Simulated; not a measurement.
# Geometry relaxation, with input and output: BH2ClO (charge +1)

System: BH2ClO, charge +1, multiplicity 2.
Method: MP2/6-31G*, UHF.

The geometry was optimised with MP2/6-31G*. Figures and captions count atoms from 1; the log counts them from 0 in places.

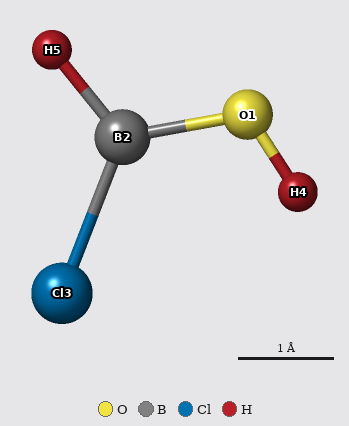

Figure 1. The starting structure (ball-and-stick view, seen on its broad side; atoms are numbered from 1 in the order of the input).

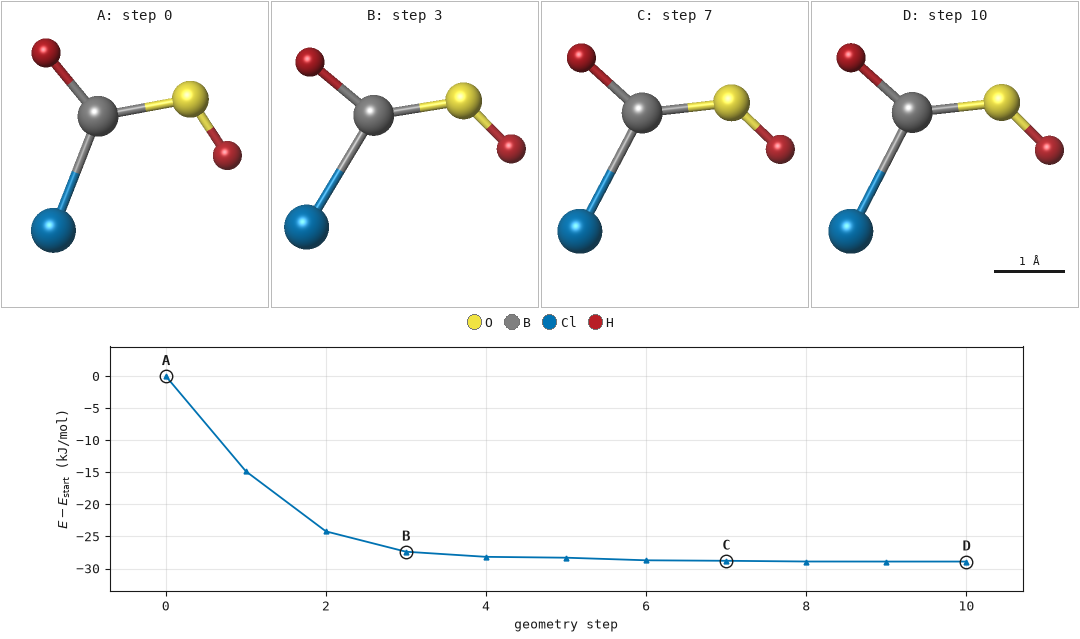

Figure 2. Frames of the relaxation (ball-and-stick view, seen at a tilt) above the curves, on which the letters mark them (the first geometry is step 0 here and step 1 in the log).

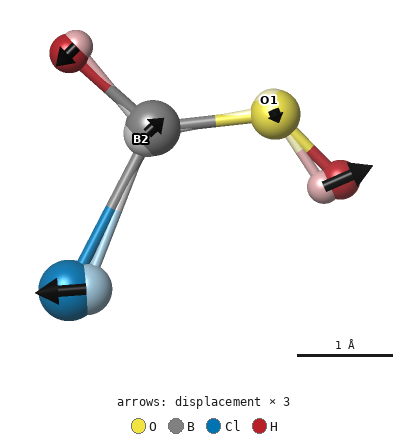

Figure 3. Start (faint) and end (solid) with the displacements as black arrows, magnified 3 times (ball-and-stick view, seen at a tilt). The two geometries are laid on each other by the best rigid fit. H4 moves most after the best rigid fit: 0.19 Å. By element the largest moves are H 0.19 Å, Cl 0.18 Å, B 0.08 Å, O 0.05 Å. Among the contacts that change: B2–Cl3 1.766 → 1.927 Å, O1–B2 1.351 → 1.297 Å. Among the angles that change: B2–O1–H4 112.9° → 128.6°, Cl3–B2–H5 119.4° → 104.7°, O1–B2–H5 118.9° → 131.8°. After 10 geometry steps the energy has fallen by 28.9 kJ/mol. Largest force component: 2.4 eV/Å at the start, 0.0092 eV/Å at the end. (Atoms are counted from 1 in the order of the input.)

These pictures come from the run below.

The input:
```yaml
basis:
  gaussian:
    orbitals: "6-31G*"
crystal:
  periodic: [false, false, false]
  atoms:
    - symbol: O
      position_ang: [-0.866040, -0.629051, 0.000504]
    - symbol: B
      position_ang: [0.383200, -0.133044, 0.137355]
    - symbol: Cl
      position_ang: [0.794163, 1.499579, -0.395212]
    - symbol: H
      position_ang: [-1.481927, 0.003034, -0.411551]
    - symbol: H
      position_ang: [1.220505, -0.814218, 0.627504]
relax: {}
magnetization:
  spin_polarized: true
  initial_magnetization: 1
correlation:
  method: mp2
total_charge: 1
```

Launched with:
```bash
dft run in.yaml --threads 1 --pin off --max-ram 3480MiB --events-out events.jsonl --progress --plain --runs-dir runs
```

What the program printed:
```
The last accepted step is kept in runs//last_step.txt (removed where the run ends without a failure and the disk answers)
Functional definition: HF
  name "HF"
  exchange = exact_x
  correlation = 0
these checks for a lower state are left out or cut short: cluster_reference
558 factors; integrals over basis functions are off by at most 3.0e-4 eV
mean field evaluation 1: about -15229.4236 eV, gradient 3.5e1 eV
mean field evaluation 2: about -15229.4709 eV, gradient 3.5e1 eV
mean field evaluation 4: about -15234.4276 eV, gradient 3.0e0 eV
mean field evaluation 8: about -15234.8694 eV, gradient 6.7e-1 eV
mean field evaluation 16: about -15234.9203 eV, gradient 4.5e-5 eV
mean field evaluation 32: about -15234.9188 eV, gradient 5.2e-2 eV
mean field evaluation 64: about -15234.9179 eV, gradient 3.1e-1 eV
mean field evaluation 96: about -15234.9100 eV, gradient 3.6e-1 eV
mean field -15234.92030869 eV, -559.8729947444 hartree, gradient 1.9e-6 eV, S^2 0.757943; 8 other end points of the search recorded, 0 dependent functions left out
7 core orbitals not correlated: weight in the atoms' cores, before any rotation towards them, 1.000 or more for the frozen orbitals, at most 0.000 for the correlated occupied ones
reference -15234.92030869 eV, -559.8729947444 hartree; 9, 8 occupied and 37, 38 virtual orbitals, 558 factors
second order -9.89868400 eV of doubles, -0.00000000 eV of singles
the calculation of the forces begins
relax step   1: F+E_penalty+E_count = -15244.81899269 eV  Δ(F+E_penalty+E_count) = +0.000e0 eV  max|allowed force component| = 2.427e0 eV/Å  Δτ_max = 0.0000 Å  (362 SCF iters, accepted)
these checks for a lower state are left out or cut short: starts, cluster_reference, orbital_swaps, neighbouring_geometries, increment
558 factors; integrals over basis functions are off by at most 3.1e-4 eV
mean field -15235.10249435 eV, -559.8796899439 hartree, gradient 2.5e-6 eV, S^2 0.757821; 0 other end points of the search recorded, 0 dependent functions left out
[... from here on the field's lines of each further geometry are left out, up to the last ...]
relax step   2: F+E_penalty+E_count = -15244.97275322 eV  Δ(F+E_penalty+E_count) = -1.538e-1 eV  max|allowed force component| = 1.693e0 eV/Å  Δτ_max = 0.0664 Å  (60 SCF iters, accepted)
relax step   3: F+E_penalty+E_count = -15245.06987059 eV  Δ(F+E_penalty+E_count) = -9.712e-2 eV  max|allowed force component| = 2.023e0 eV/Å  Δτ_max = 0.1863 Å  (65 SCF iters, accepted)
relax step   4: F+E_penalty+E_count = -15245.10274918 eV  Δ(F+E_penalty+E_count) = -3.288e-2 eV  max|allowed force component| = 7.281e-1 eV/Å  Δτ_max = 0.0257 Å  (71 SCF iters, accepted)
relax step   5: F+E_penalty+E_count = -15245.11102911 eV  Δ(F+E_penalty+E_count) = -8.280e-3 eV  max|allowed force component| = 1.637e-1 eV/Å  Δτ_max = 0.0362 Å  (69 SCF iters, accepted)
relax step   6: F+E_penalty+E_count = -15245.11242232 eV  Δ(F+E_penalty+E_count) = -1.393e-3 eV  max|allowed force component| = 1.306e-1 eV/Å  Δτ_max = 0.0062 Å  (56 SCF iters, accepted)
relax step   7: F+E_penalty+E_count = -15245.11661822 eV  Δ(F+E_penalty+E_count) = -4.196e-3 eV  max|allowed force component| = 1.012e-1 eV/Å  Δτ_max = 0.0398 Å  (62 SCF iters, accepted)
relax step   8: F+E_penalty+E_count = -15245.11741468 eV  Δ(F+E_penalty+E_count) = -7.965e-4 eV  max|allowed force component| = 6.529e-2 eV/Å  Δτ_max = 0.0142 Å  (68 SCF iters, accepted)
relax step   9: F+E_penalty+E_count = -15245.11857424 eV  Δ(F+E_penalty+E_count) = -1.160e-3 eV  max|allowed force component| = 3.393e-2 eV/Å  Δτ_max = 0.0143 Å  (56 SCF iters, accepted)
relax step  10: F+E_penalty+E_count = -15245.11865191 eV  Δ(F+E_penalty+E_count) = -7.767e-5 eV  max|allowed force component| = 1.322e-2 eV/Å  Δτ_max = 0.0030 Å  (52 SCF iters, accepted)
7 core orbitals not correlated: weight in the atoms' cores, before any rotation towards them, 1.000 or more for the frozen orbitals, at most 0.000 for the correlated occupied ones
reference -15235.38432048 eV, -559.8900468631 hartree; 9, 8 occupied and 37, 38 virtual orbitals, 558 factors
second order -9.73433657 eV of doubles, -0.00000000 eV of singles
the calculation of the forces begins
relax step  11: F+E_penalty+E_count = -15245.11865705 eV  Δ(F+E_penalty+E_count) = -5.136e-6 eV  max|allowed force component| = 9.222e-3 eV/Å  Δτ_max = 0.0023 Å  (51 SCF iters, accepted)
these checks for a lower state are left out or cut short: cluster_reference
558 factors; integrals over basis functions are off by at most 2.9e-4 eV
mean field evaluation 224: about -15235.3843 eV, gradient 2.9e-6 eV
mean field evaluation 256: about -15235.3818 eV, gradient 6.7e-2 eV
mean field evaluation 288: about -15234.2946 eV, gradient 2.2e0 eV
mean field evaluation 320: about -15235.3842 eV, gradient 7.5e-2 eV
mean field -15235.38432048 eV, -559.8900468631 hartree, gradient 2.9e-6 eV, S^2 0.757122; 9 other end points of the search recorded, 0 dependent functions left out
7 core orbitals not correlated: weight in the atoms' cores, before any rotation towards them, 1.000 or more for the frozen orbitals, at most 0.000 for the correlated occupied ones
reference -15235.38432048 eV, -559.8900468631 hartree; 9, 8 occupied and 37, 38 virtual orbitals, 558 factors
second order -9.73433657 eV of doubles, -0.00000000 eV of singles
the calculation of the forces begins
Total energy: -15245.11865705 eV, -560.2477771338 hartree
Atom 0 at    -0.891520    -0.589018    -0.021927 Å, force    -0.008070    -0.001086    -0.001590 eV/Å
Atom 1 at     0.332195    -0.195828     0.148533 Å, force     0.009222    -0.001646     0.002598 eV/Å
Atom 2 at     0.969483     1.547963    -0.367803 Å, force     0.001402     0.005698    -0.001774 eV/Å
Atom 3 at    -1.639846    -0.099342    -0.413199 Å, force     0.002528    -0.002215     0.001599 eV/Å
Atom 4 at     1.279589    -0.737476     0.612996 Å, force    -0.005083    -0.000752    -0.000834 eV/Å
Dipole moment:    -0.126349     0.176622    -0.102977 e Å
Checks for a lower state left out: cluster_reference
```

Trajectory as extended XYZ (Å, eV, eV/Å), 11 frames, from step=1 to step=11:
```
5
Properties=species:S:1:pos:R:3:forces:R:3 step=1 energy=-15244.81899
O    -0.8660   -0.6291    0.0005    1.3622   1.0847  -0.0646
B     0.3832   -0.1330    0.1374   -1.9110  -2.4274   0.4465
Cl    0.7942    1.4996   -0.3952    0.7097   1.1632  -0.2687
H    -1.4819    0.0030   -0.4116   -0.7309  -0.2672  -0.0891
H     1.2205   -0.8142    0.6275    0.5700   0.4466  -0.0242
5
Properties=species:S:1:pos:R:3:forces:R:3 step=2 energy=-15244.97275
O    -0.8801   -0.6252   -0.0048    0.9912   0.9067  -0.0931
B     0.3609   -0.1459    0.1365   -1.5135  -1.6933   0.2635
Cl    0.8583    1.4994   -0.3781    0.5212   0.7941  -0.1737
H    -1.5388   -0.0268   -0.4149   -0.2907  -0.3232   0.0498
H     1.2496   -0.7752    0.6199    0.2918   0.3156  -0.0465
5
Properties=species:S:1:pos:R:3:forces:R:3 step=3 energy=-15245.06987
O    -0.8915   -0.6201   -0.0098   -1.9138  -0.2580  -0.4072
B     0.2811   -0.1621    0.1216    2.0226   0.6680   0.2755
Cl    1.0389    1.5081   -0.3335   -0.1696  -0.1921   0.0302
H    -1.6422   -0.1265   -0.4032   -0.0287  -0.2078   0.0741
H     1.2635   -0.6731    0.5835    0.0895  -0.0102   0.0274
5
Properties=species:S:1:pos:R:3:forces:R:3 step=4 energy=-15245.10275
O    -0.9146   -0.6166   -0.0173    0.7281   0.3300   0.0643
B     0.3057   -0.1620    0.1283   -0.5284  -0.1799  -0.0712
Cl    1.0341    1.5054   -0.3338   -0.1254  -0.0694  -0.0057
H    -1.6633   -0.1248   -0.4095   -0.0002  -0.0104   0.0041
H     1.2880   -0.6757    0.5909   -0.0742  -0.0704   0.0085
5
Properties=species:S:1:pos:R:3:forces:R:3 step=5 energy=-15245.11103
O    -0.8996   -0.6075   -0.0168    0.0233   0.1014  -0.0347
B     0.3131   -0.1642    0.1307    0.0101  -0.1637   0.0696
Cl    0.9992    1.5063   -0.3433    0.0300   0.0938  -0.0294
H    -1.6443   -0.1103   -0.4101   -0.0056  -0.0545   0.0199
H     1.2815   -0.6979    0.5981   -0.0578   0.0230  -0.0254
5
Properties=species:S:1:pos:R:3:forces:R:3 step=6 energy=-15245.11242
O    -0.8979   -0.6047   -0.0177   -0.0342   0.0636  -0.0317
B     0.3140   -0.1655    0.1323    0.0768  -0.1306   0.0655
Cl    1.0015    1.5118   -0.3450    0.0108   0.0785  -0.0267
H    -1.6467   -0.1140   -0.4094   -0.0151  -0.0298   0.0079
H     1.2790   -0.7013    0.5984   -0.0383   0.0182  -0.0149
5
Properties=species:S:1:pos:R:3:forces:R:3 step=7 energy=-15245.11662
O    -0.8885   -0.5861   -0.0214   -0.1012  -0.0815  -0.0100
B     0.3300   -0.1833    0.1390    0.0813   0.0087   0.0598
Cl    0.9910    1.5469   -0.3608   -0.0222   0.0057  -0.0169
H    -1.6514   -0.1196   -0.4078   -0.0477   0.0740  -0.0430
H     1.2689   -0.7316    0.6096    0.0898  -0.0069   0.0101
5
Properties=species:S:1:pos:R:3:forces:R:3 step=8 energy=-15245.11742
O    -0.8885   -0.5848   -0.0256   -0.0631  -0.0564   0.0406
B     0.3302   -0.1869    0.1527    0.0636  -0.0191  -0.0653
Cl    0.9834    1.5500   -0.3664   -0.0197   0.0054   0.0116
H    -1.6503   -0.1140   -0.4108   -0.0096   0.0561  -0.0238
H     1.2751   -0.7381    0.6086    0.0289   0.0139   0.0369
5
Properties=species:S:1:pos:R:3:forces:R:3 step=9 energy=-15245.11857
O    -0.8913   -0.5883   -0.0222   -0.0044   0.0073  -0.0036
B     0.3322   -0.1946    0.1481    0.0339  -0.0238   0.0176
Cl    0.9723    1.5508   -0.3682   -0.0094  -0.0151   0.0036
H    -1.6424   -0.1022   -0.4127    0.0100   0.0030   0.0014
H     1.2791   -0.7394    0.6136   -0.0301   0.0286  -0.0190
5
Properties=species:S:1:pos:R:3:forces:R:3 step=10 energy=-15245.11865
O    -0.8914   -0.5887   -0.0220   -0.0081  -0.0031  -0.0008
B     0.3323   -0.1965    0.1488    0.0132   0.0093  -0.0007
Cl    0.9703    1.5500   -0.3684   -0.0056  -0.0076   0.0016
H    -1.6403   -0.1001   -0.4130   -0.0027   0.0030  -0.0018
H     1.2789   -0.7384    0.6132    0.0031  -0.0016   0.0017
5
Properties=species:S:1:pos:R:3:forces:R:3 step=11 energy=-15245.11866
O    -0.8915   -0.5890   -0.0219   -0.0081  -0.0011  -0.0016
B     0.3322   -0.1958    0.1485    0.0092  -0.0016   0.0026
Cl    0.9695    1.5480   -0.3678    0.0014   0.0057  -0.0018
H    -1.6398   -0.0993   -0.4132    0.0025  -0.0022   0.0016
H     1.2796   -0.7375    0.6130   -0.0051  -0.0008  -0.0008
```

Key numbers:

- outcome: converged
- total energy: −560.247777 hartree
- SCF energy: −559.890047 hartree
- MP2 energy: −560.247777 hartree
- correlation energy: −0.357730 hartree
- basis functions: 53
- largest force: 0.010 eV/Å
- ⟨S²⟩: 0.757
- SCF solution under orbital rotations: stable
- hardware: 1 thread of Arm Neoverse V2, 112 GiB of memory available, shared host
- wall time: 21 s
- peak memory: 0.11 GiB
